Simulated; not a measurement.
# K: a closer look at a trial structure, part 2 of 2

This session takes a relaxed cell of K and sets out to see whether it has a gap, which orbitals make up the states near it and how charge is shared, tighten the relaxation, test it by its phonons and see how the gap depends on the level of theory.

DFT PBE, scalar-relativistic, plane waves, PAW. The steps go on from the part before.

### Step 7. Level of theory: r2SCAN

Input file input.yaml:

```yaml
crystal:
  lattice:
    - [7.5522140013, 0.0, 0.0]
    - [-3.7761070006, 6.54040918, 0.0]
    - [0.0, 0.0, 4.5169896446]
  atoms:
    - { symbol: K, position: [0.0, 0.0, 0.5] }
    - { symbol: K, position: [0.3333333333, 0.6666666667, 0.0] }
    - { symbol: K, position: [0.6666666667, 0.3333333333, 0.0] }
basis:
  ecutwfc: 500
kpoints:
  mp_grid: { grid: [6, 6, 10] }
  band_path:
    path:
      - [[0.0, 0.0, 0.0], [0.5, 0.0, 0.0], [0.33333333, 0.33333333, 0.0], [0.0, 0.0, 0.0], [0.0, 0.0, 0.5], [0.5, 0.0, 0.5], [0.33333333, 0.33333333, 0.5], [0.0, 0.0, 0.5]]
      - [[0.5, 0.0, 0.5], [0.5, 0.0, 0.0]]
      - [[0.33333333, 0.33333333, 0.5], [0.33333333, 0.33333333, 0.0]]
    npoints: 14
hamiltonian:
  xc: r2scan
scf:
  occupations: { method: gaussian, width: 0.1 }
  n_extra_bands: 7
output:
  forces: true
  stress: true
  eigenvalues: true
  populations: true
  dos: { projected: true, de: 0.02, nscf_kmesh: { grid: [8, 8, 12] } }
  bader: true
  write_density: true
  write_potential: true
  elf: true
  volumetric_format: npy
```

Run with:

```bash
> dft run input.yaml --threads 1 --pin off --max-ram 2560MiB --backend cpu --events-out ev --progress --plain --runs-dir out
```

The log of the run:

```text
Warning: RAYON_NUM_THREADS=1 ignored (pool sized by the plan → 1); use --threads N
scf.n_extra_bands = 7 over 14 filled bands (N_el = 27.0): the run solves 21 bands
Engine: dft, aarch64-unknown-linux-gnu
Pseudopotentials: kind: paw
Pseudopotential: K, paw, valence charge 9, recommended cutoff 500 eV (meta_gga), K.paw
Functional definition: r2SCAN
  parameter k0 = 0.174
  parameter k1 = 0.065
  parameter a1 = 4.9479
  exchange = r2scan_x(k0 = k0, k1 = k1, a1 = a1)
  correlation = r2scan_c
Crystal: 3 atoms, lattice volume = 223.115 Å³
Basis set: ecut = 500 eV, 5651 PW (Γ), exchange–correlation on 240×240×144 points (64 copies of the dense FFT grid, shifted against one another)
Bands: 21, of which v1, the nominal top of the filled ones, is band 14 counted from 1 (13 counted from 0)
Symmetry: 24 space group operations
Space group: P6/mmm (ITA 191), of the structure as read, at distance tolerance 6.1e-5 Å
k-points: 42 of 360
Non-local potential: K, projectors of the file, l = 0: 3, l = 1: 2, l = 2: 2
PAW form: soft (Blöchl's): semilocal exchange-correlation on the pseudo side does not see the compensation charge
PAW frozen core: K, regenerated for the run's functional (the file was generated under x = pbe(κ = 0.804, μ = 0.2195149727645171), c = pbe(β = 0.06672455060314922))
PAW one-centre angular grid: K, 302 points (default); XC on 160 Gauss nodes
Initial density: superposition of atomic densities (neutral atoms: chi_scale 0, normalization atom), corrected by the library's trained network
Initial wavefunctions: pseudopotential atomic-orbital guess
Functional: x = r2scan, c = r2scan; τ floored in thin density (d = 2e-4 eV/Å³)
SCF iter   1: F=—  HF=-4627.404260 eV  |F-HF|=—  |Δ(HF+E_count)|=         —  Δρ=2.23e-3  dr2=5.51e-3  dr2_τ=4.01e-4  ethr=1.77e-3  ⟨swp⟩=6.5  Hψ=4681  notcnv=0  defer=2
preconditioner: auto → Kerker (q_TF=auto, 1.919 Å⁻¹)  [metal: Δε(μ)=0.003 eV  Ē_g=3.170 eV  σ=0.100 eV  W_gap=0.02  n_scr=26 (ndim 8)  ℏωp=4.3 eV  f_vac=0.000  D(μ)=2.13/eV (n_scr^D=6)]
SCF iter   2: F=—  HF=-4627.404293 eV  |F-HF|=—  |Δ(HF+E_count)|=   3.25e-5  Δρ=1.18e-3  dr2=2.13e-3  dr2_τ=4.93e-5  ethr=2.04e-5  ⟨swp⟩=3.0  Hψ=1814  notcnv=0  defer=88
SCF iter   3: F=—  HF=-4627.405951 eV  |F-HF|=—  |Δ(HF+E_count)|=   1.66e-3  Δρ=2.35e-4  dr2=4.10e-4  dr2_τ=2.55e-6  ethr=7.88e-6  ⟨swp⟩=2.1  Hψ=1186  notcnv=0  defer=88
SCF iter   4: F=—  HF=-4627.405973 eV  |F-HF|=—  |Δ(HF+E_count)|=   2.21e-5  Δρ=7.35e-5  dr2=1.66e-5  dr2_τ=4.56e-7  ethr=1.52e-6  ⟨swp⟩=2.9  Hψ=1229  notcnv=0  defer=88
SCF iter   5: F=—  HF=-4627.406065 eV  |F-HF|=—  |Δ(HF+E_count)|=   9.13e-5  Δρ=2.40e-5  dr2=4.75e-6  dr2_τ=8.92e-8  ethr=6.15e-8  ⟨swp⟩=2.5  Hψ=1276  notcnv=0  defer=88
SCF iter   6: F=—  HF=-4627.406066 eV  |F-HF|=—  |Δ(HF+E_count)|=   1.09e-6  Δρ=1.16e-5  dr2=7.56e-7  dr2_τ=1.88e-8  ethr=1.76e-8  ⟨swp⟩=2.0  Hψ=1184  notcnv=0  defer=88
SCF iter   7: F=-4627.406065 eV  HF=-4627.406065 eV  |F-HF|=9.90e-8  |Δ(HF+E_count)|=   1.05e-6  Δρ=3.23e-6  dr2=5.69e-8  dr2_τ=2.29e-9  ethr=3.70e-10  ⟨swp⟩=11.5  Hψ=6391  notcnv=0
SCF 1 converged in 7 iterations: F = -4627.406065 eV  dr2 = 5.69e-8
NSCF: frozen V_eff on 129 k-points
NSCF: frozen V_eff on 70 k-points
SCF converged after 7 iterations
Free energy (F): -4627.406065 eV
Harris-Foulkes:  -4627.406065 eV  (|F-HF|=9.90e-8)
Internal energy: -4627.395280 eV  (E = F + TS)
E sigma→0 (E₀):  -4627.400672 eV
Entropy (-TS):   -0.010785 eV (-3.595 meV/atom)
Fermi energy:    1.762661 eV
--- Per-component energies (eV) ---
  E_band       = -449.919767
  E_kinetic    = 756.668526
  E_local      = -2272.412505  (includes V_loc(G=0)·N_el)
  E_nonlocal   = 38.344930
  E_hartree    = 810.810265
  E_xc         = -396.744734
  E_vxc        = -552.117529  (∫ρ·V_xc dr)
  E_paw        = -2363.703160  (= ΣΔE_a)
  E_vpaw       = -75.533855  (= ΣTr[D̂ρ^β])
  E_aug_tail   = -0.000007  (compensation charges beyond the density's cutoff)
  E_vtau       = 33.512576  (kinetic-family band-sum trace: ∫τ·v_τ [+ j·A + Jᵃ·Aᵃ] dr)
  E_ewald      = -1199.770039
  E_core_change = -0.588555  (= ΣΔE_core)
  E_smearing   = -0.010785  (= −TS)
  E_closure    = -0.000000  (closes the sum)
  Σ components = -4627.406065   (vs F -4627.406065, Δ=0.00e0)
--- Forces (eV/Å), atoms counted from 1 ---
  atom   1  K      0.00000000    -0.00000000     0.00000000
  atom   2  K     -0.00000000     0.00000000     0.00000000
  atom   3  K      0.00000000    -0.00000000     0.00000000
  max |Σ_I F_I| component: 3.61e-19 eV/Å
--- Stress (GPa, compression-positive) ---
        0.113425       0.000000       0.000000
        0.000000       0.113425       0.000000
        0.000000       0.000000       0.116980
  P = ⅓ Tr σ = 0.1146 GPa (1.146 kbar)
--- Band table (eV; the first three rows and the last of 42) ---
  k-point 0: bands = ["-31.8757", "-31.8703", "-31.7495", "-14.6076", "-14.6076", "-14.5603", "-14.5603", "-14.5526", "-14.5419", "-14.4487", "-14.4487", "-14.4358", "-0.5176", "2.9355", "2.9355", "2.9615", "2.9615", "3.4804", "3.7931", "5.9803", "6.7125"]
  k-point 1: bands = ["-31.8755", "-31.8701", "-31.7493", "-14.6070", "-14.6070", "-14.5596", "-14.5596", "-14.5578", "-14.5468", "-14.4484", "-14.4484", "-14.4411", "-0.4271", "2.9838", "2.9838", "3.0073", "3.0073", "3.5266", "3.9060", "5.7838", "6.5974"]
  k-point 2: bands = ["-31.8749", "-31.8696", "-31.7487", "-14.6053", "-14.6053", "-14.5715", "-14.5595", "-14.5578", "-14.5578", "-14.4549", "-14.4476", "-14.4476", "-0.1595", "3.1267", "3.1267", "3.1406", "3.1406", "3.5282", "4.2333", "5.3333", "6.2098"]
  k-point 41: bands = ["-31.8708", "-31.8708", "-31.7472", "-14.6093", "-14.6005", "-14.6005", "-14.5771", "-14.5771", "-14.5468", "-14.4883", "-14.4447", "-14.4447", "2.5862", "2.5862", "2.6183", "2.6597", "2.7991", "2.7991", "5.3826", "5.3826", "5.4115"]
--- Löwdin populations: 3 sites ---
  site symbol       q [e]
     0      K      8.9987
     1      K      8.9361
     2      K      8.9361
  spilling = 0.004783 (of n_electrons = 27.000000)
--- Bader charges: 3 sites ---
  site symbol  charge [e]  shift [e] shared [e]
     0      K      0.3372     0.0000     0.1808
     1      K      0.0105     0.0000    -0.0904
     2      K      0.0105     0.0000    -0.0904
  maxima off the nuclei: 24, with 0.3582 electrons
  on the straight line to a nucleus their density falls by 1.9e-3 to 4.0e-3 of itself; PAW files or a low cutoff
  can make one that falls by little (a run on other files and one at a higher cutoff tell): if they did, read the shared
  charge, to which what the maxima have on the atom's side is counted
  estimated error of the sums over rays = 1.2e-3 e
```

Wall time 3.3 min (1 thread of Arm Neoverse N1, shared host); peak memory 1.1 GiB.

Per atom:

```tsv
atom	Löwdin electrons
K1	9.00
K2	8.94
K3	8.94
```

bands.tsv at the labelled points (eV, zero at the Fermi level; the bands nearest the Fermi level):

```
point  band 13  band 14  band 15  band 16  band 17
    Γ    -2.28     1.17     1.17     1.20     1.20
    M    -1.25    -1.24     0.55     0.60     2.95
    K    -0.93    -0.91    -0.91     2.23     2.32
    Γ    -2.28     1.17     1.17     1.20     1.20
    A    -0.21    -0.18     1.93     1.93     2.04
    L     0.56     0.63     0.69     0.71     1.64
    H     0.82     0.82     0.86     0.90     1.04
    A    -0.21    -0.18     1.93     1.93     2.04
    L     0.56     0.63     0.69     0.71     1.64
    M    -1.25    -1.24     0.55     0.60     2.95
    H     0.82     0.82     0.86     0.90     1.04
    K    -0.93    -0.91    -0.91     2.23     2.32
```

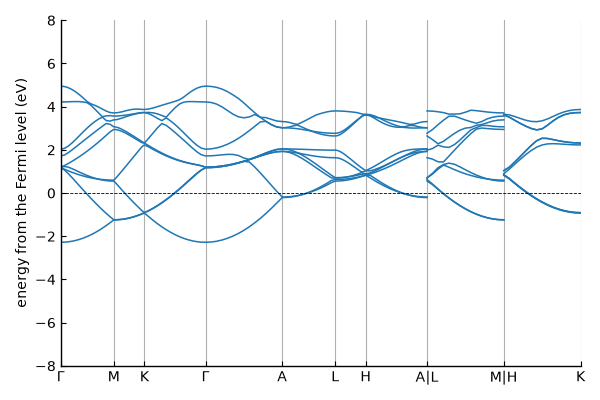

Bands along the path. Deeper bands lie below the window drawn.

States per cell in windows of 1 eV, from dos.tsv and pdos.tsv (zero at the Fermi level):

| from | to | total | K 4s |
| --- | --- | --- | --- |
| -2 | -1 | 1.05 | 1.02 |
| -1 | 0 | 1.82 | 1.67 |
| 0 | 1 | 2.75 | 1.56 |
| 1 | 2 | 3.78 | 0.63 |
| 2 | 3 | 3.36 | 0.26 |

The solved bands begin to run out at 3.2 eV, so nothing above is shown.

Below -2 eV lie 24 or so more states.

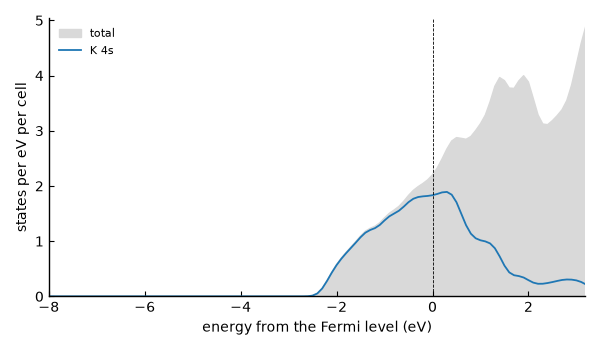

Total and projected density of states, smoothed over about 0.40 eV.

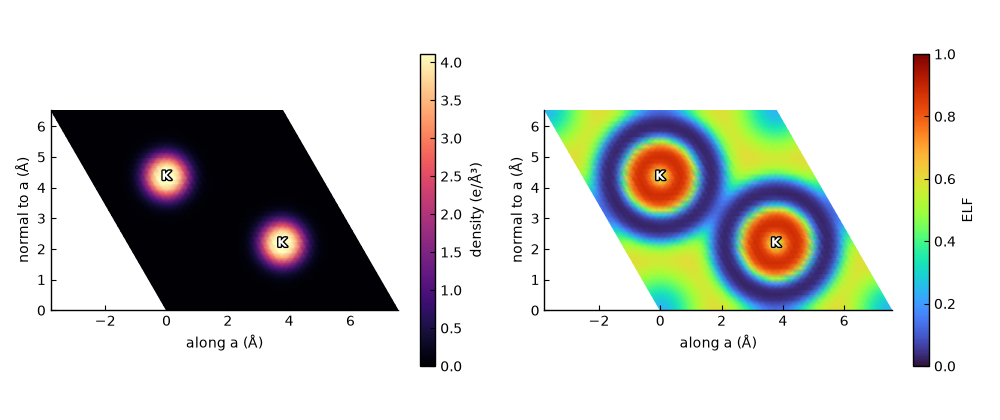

Density (left) and ELF (right) in a lattice plane of the grid's cell (edges 7.55 and 7.55 Å, at 0.000 of the third edge), which holds K. Only atoms in the plane are labelled. Both are smooth fields of the valence electrons: close to the nuclei they are not physical.

### Step 8. Variant: mp_grid.grid [8, 8, 12]

Input file input.yaml:

```yaml
crystal:
  lattice:
    - [7.5522140013, 0.0, 0.0]
    - [-3.7761070006, 6.54040918, 0.0]
    - [0.0, 0.0, 4.5169896446]
  atoms:
    - { symbol: K, position: [0.0, 0.0, 0.5] }
    - { symbol: K, position: [0.3333333333, 0.6666666667, 0.0] }
    - { symbol: K, position: [0.6666666667, 0.3333333333, 0.0] }
basis:
  ecutwfc: 500
kpoints:
  mp_grid: { grid: [8, 8, 12] }
hamiltonian:
  xc: r2scan
scf:
  occupations: { method: gaussian, width: 0.1 }
output:
  forces: true
  eigenvalues: true
  stress: true
```

Run with:

```bash
> dft run input.yaml --threads 1 --pin off --max-ram 2560MiB --backend cpu --events-out ev --progress --plain --runs-dir out
```

The log of the run, cut to the lines that bear on the results:

```text
Warning: RAYON_NUM_THREADS=1 ignored (pool sized by the plan → 1); use --threads N
[...]
[... 3 set-up lines as earlier in the session ...]
[...]
Crystal: 3 atoms, lattice volume = 223.115 Å³
Basis set: ecut = 500 eV, 5651 PW (Γ), exchange–correlation on 240×240×144 points (64 copies of the dense FFT grid, shifted against one another)
Bands: 18, of which v1, the nominal top of the filled ones, is band 14 counted from 1 (13 counted from 0)
[... 2 set-up lines as earlier in the session ...]
k-points: 70 of 768
[...]
SCF iter   1: F=—  HF=-4627.408330 eV  |F-HF|=—  |Δ(HF+E_count)|=         —  Δρ=2.24e-3  dr2=5.58e-3  dr2_τ=4.01e-4  ethr=1.77e-3  ⟨swp⟩=6.2  Hψ=6542  notcnv=0
[...]
SCF iter   7: F=-4627.410090 eV  HF=-4627.410090 eV  |F-HF|=5.09e-8  |Δ(HF+E_count)|=   8.58e-7  Δρ=2.86e-6  dr2=5.09e-8  dr2_τ=1.67e-9  ethr=3.70e-10  ⟨swp⟩=5.0  Hψ=5940  notcnv=0
[...]
SCF converged after 7 iterations
Free energy (F): -4627.410090 eV
[...]
E sigma→0 (E₀):  -4627.404435 eV
Entropy (-TS):   -0.011310 eV (-3.770 meV/atom)
Fermi energy:    1.774517 eV
[...]
--- Forces (eV/Å), atoms counted from 1 ---
  atom   1  K      0.00000000     0.00000000     0.00000000
  atom   2  K     -0.00000000     0.00000000     0.00000000
  atom   3  K      0.00000000    -0.00000000     0.00000000
[...]
--- Stress (GPa, compression-positive) ---
        0.099708       0.000000       0.000000
       -0.000000       0.099708       0.000000
        0.000000       0.000000       0.142247
  P = ⅓ Tr σ = 0.1139 GPa (1.139 kbar)
--- Band table (eV; the first three rows and the last of 70) ---
  k-point 0: bands = ["-31.8755", "-31.8701", "-31.7505", "-14.6074", "-14.6074", "-14.5602", "-14.5602", "-14.5523", "-14.5417", "-14.4496", "-14.4496", "-14.4368", "-0.5175", "2.9352", "2.9352", "2.9616", "2.9616", "3.4803"]
[...]
```

Run time: 58 s. Hardware: 1 thread of Arm Neoverse N1, shared host; peak memory 1.1 GiB.

```tsv
run	ending	energy change	pressure (GPa)	gap (eV)	force (eV/Å)	cycles	time
step 7	converged	0	0.1	0.00	0.00	7	3.3 min
variant	converged	-1.3 meV/atom	0.1	0.00	0.00	7	58 s
```

Changing the k-point mesh moves the energy by -1.3 meV/atom. Sampling errors of the energy have no fixed sign.

### Step 9. Comparison of the levels of theory

```tsv
level	gap (eV)	pressure (GPa)	CPU time	against the first
PBE	0.00	0.0	72 s	× 1
r2SCAN	0.00	0.1	3.3 min	× 2.7
```

All at the geometry relaxed with the first.

### Step 10. Summary of results

The summary covers parts 1 to 2.

| quantity | value |
| --- | --- |
| gap | none (metal) |
| states at the Fermi level | 2.26 per eV per cell |
| Bader charges | K -0.06 to +0.12 e |
| highest frequency on the q mesh | 76 cm⁻¹ |
| lowest mode on the q mesh | 26i cm⁻¹ at q = (0.000, 0.000, 0.000) |
| gap (r2SCAN) | none (metal) |
| states at the Fermi level (r2SCAN) | 2.15 per eV per cell |

What this shows: There is no gap at this level. Of the projected weight within 0.25 eV of the Fermi level, the largest part is K 4s (100 %). The projections leave out shells that the potentials don't hold, such as empty d states. The structure is dynamically unstable: at q = (0.00, 0.00, 0.00) a mode is imaginary, 26i cm⁻¹, so the cell with that distortion lies lower. The q mesh is coarse, so values between its points are rough. All levels find a metal. r2SCAN cost 2.7 times the CPU time of PBE on a shared host. In a metal such response values depend on mesh and smearing, which were not converged here.
